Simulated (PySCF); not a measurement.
Excited-state calculation of C₂H₅ClGe

C₂H₅ClGe, computed with CIS/ma-def2-SVP, RHF (PySCF 2.14.0).

The geometry comes from this level: PBE0-D4/def2-TZVP.

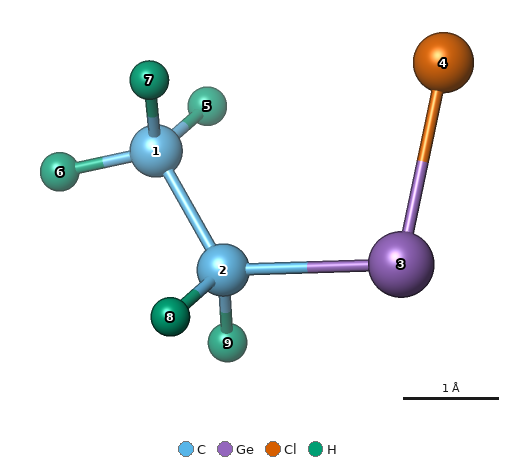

**Figure 1.** The structure as given in the input (ball-and-stick view, seen at a tilt; atoms are numbered from 1 in the order of the input). Sticks mark near contacts. Bond lengths as drawn: Cl–Ge 2.20 Å, C–C 1.52 Å, C–Ge 1.99 Å and C–H 1.09 to 1.10 Å.

Summary

| quantity | value |
| --- | --- |
| outcome | converged |
| total energy | −2613.067226 hartree |
| basis functions | 104 |
| HOMO of the SCF reference | −9.17 eV |
| LUMO of the SCF reference | 0.24 eV |
| lowest excitation | 3.24 eV |
| hardware | 1 thread of Arm Neoverse V1, 24 GiB of memory available, shared host |
| wall time | 26 s |
| peak memory | 0.27 GiB |

Input (input.py)
```python
from pyscf import gto, tdscf

mol = gto.M(
    atom=[
    ('C', (-0.161700, 0.922800, -0.026200)),
    ('C', (-0.083000, -0.427500, 0.659600)),
    ('Ge', (0.544600, -2.051500, -0.311300)),
    ('Cl', (0.831900, -1.193100, -2.312900)),
    ('H', (-0.825000, 0.891400, -0.892500)),
    ('H', (-0.533000, 1.696000, 0.652500)),
    ('H', (0.816600, 1.241600, -0.391500)),
    ('H', (0.562000, -0.391100, 1.550500)),
    ('H', (-1.064000, -0.734900, 1.054800)),
],
    verbose=3,
    max_memory=1860,
    basis='ma-def2-svp',
)

calc0 = mol.RHF()
calc0.conv_tol = 1e-10
calc0.kernel()
if not calc0.converged:
    calc0 = calc0.newton().run(calc0.mo_coeff, calc0.mo_occ)

etot = calc0.e_tot
print('E(%s) = %.9f' % ('CIS', etot))

td = tdscf.TDA(calc0)
td.nstates = 3
td.kernel()
td.analyze()
roots = td.e * 27.211386
osc = td.oscillator_strength()
print('state   eV      nm      f')
for i, (w, f) in enumerate(zip(roots, osc), 1):
    print('%3d %9.4f %8.1f %9.5f' % (i, w, 1239.842 / w, f))
```

Launched with:
```bash
OMP_NUM_THREADS=1 python input.py
```

What the program printed
```
converged SCF energy = -2613.06722639169
E(CIS) = -2613.067226392
Excitation energies (eV)
[3.24079124 5.99315772 6.46615721]

** Singlet excitation energies and oscillator strengths **
state   eV      nm      f
  1    3.2408    382.6   0.04924
  2    5.9932    206.9   0.18969
  3    6.4662    191.7   0.02383
```

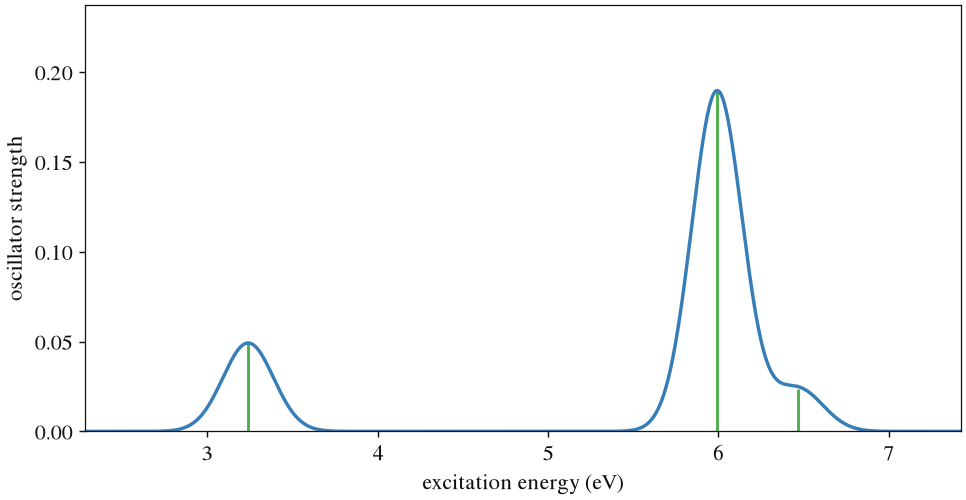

**Figure 2.** Computed excitations as sticks (degenerate states added up, dark ones marked on the axis), with a Gaussian envelope of 0.35 eV full width at half maximum, scaled to the tallest. Of the 3 states the lowest lies at 3.24 eV (f = 0.049); the strongest line is at 5.99 eV, or 207 nm (f = 0.190).

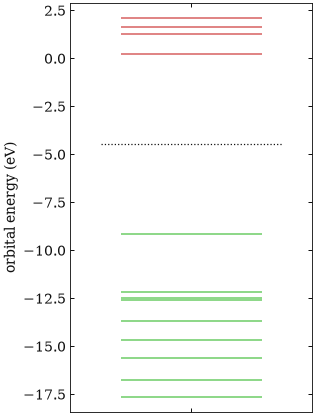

**Figure 3.** Orbital energies near the frontier (SCF reference); the dotted line parts filled from empty levels, and levels within 0.02 eV of each other stand side by side. Highest filled −9.17 eV, lowest empty 0.24 eV, 9.41 eV apart.
